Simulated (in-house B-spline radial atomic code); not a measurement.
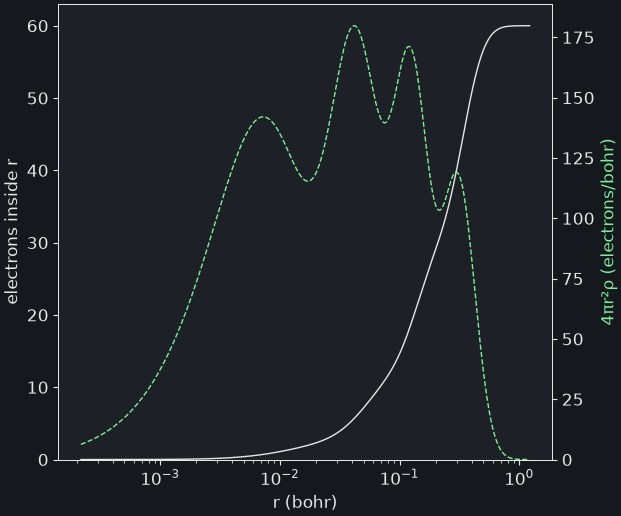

System: U³²⁺ (Z = 92, 60 electrons), configuration [Kr] 4d10 4f14. All numbers are computed, not measured: scalar-relativistic (spin-free one-electron X2C) r2SCAN, spin-polarised, spherical fractional occupations, Fermi nucleus, basis-set limit (an in-house B-spline radial code). Radial functions and radii carry no picture-change correction.

The plot shows the number of electrons inside radius r (solid) and the radial density 4πr²ρ (dashed).

**What does the plot show?**

The count levels off at 60 electrons. Half of them lie within 0.209 bohr, 90 % within 0.446 bohr and 99 % within 0.648 bohr. The radial density has minima at 0.017, 0.075 and 0.22 bohr, where the count stands at 2.0, 10.9 and 30.7; these part the shells that the density resolves.

Cost: the run behind this needed 0.45 s on one thread (processor not recorded).
